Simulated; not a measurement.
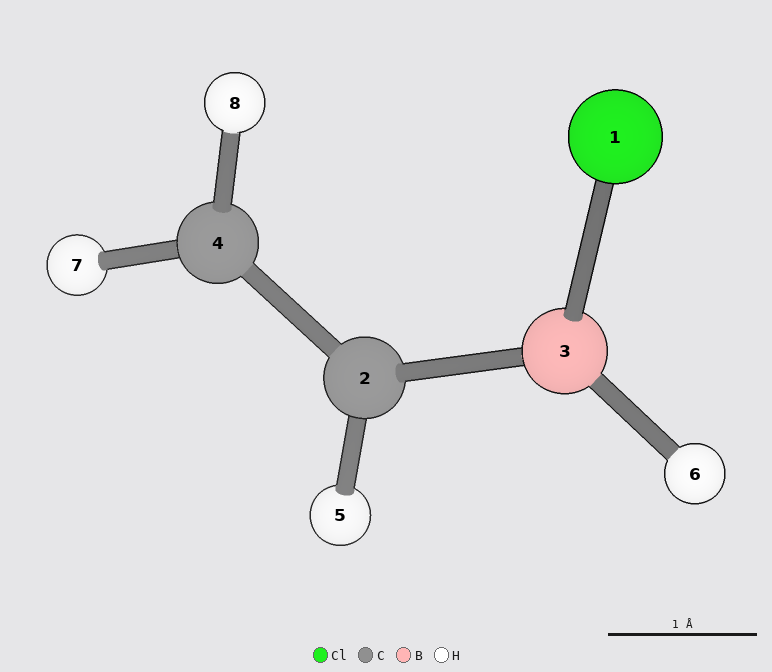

Numbered structure. Computed geometry: PBE-D4/def2-SVP optimisation. No frequency run is at hand to confirm it as a minimum.

Which atoms are bonded, and how long are the bonds?

```
  bond  length (Å)
Cl1–B3       1.767
 C2–B3       1.550
 C2–C4       1.355
 C2–H5       1.105
 B3–H6       1.214
 C4–H7       1.103
 C4–H8       1.104
```

Cost: the calculation behind this (8 atoms in its input) took 55 s of wall time on 2 threads of Arm Neoverse V2. The host was shared, so the time is rough. The program was a development build.
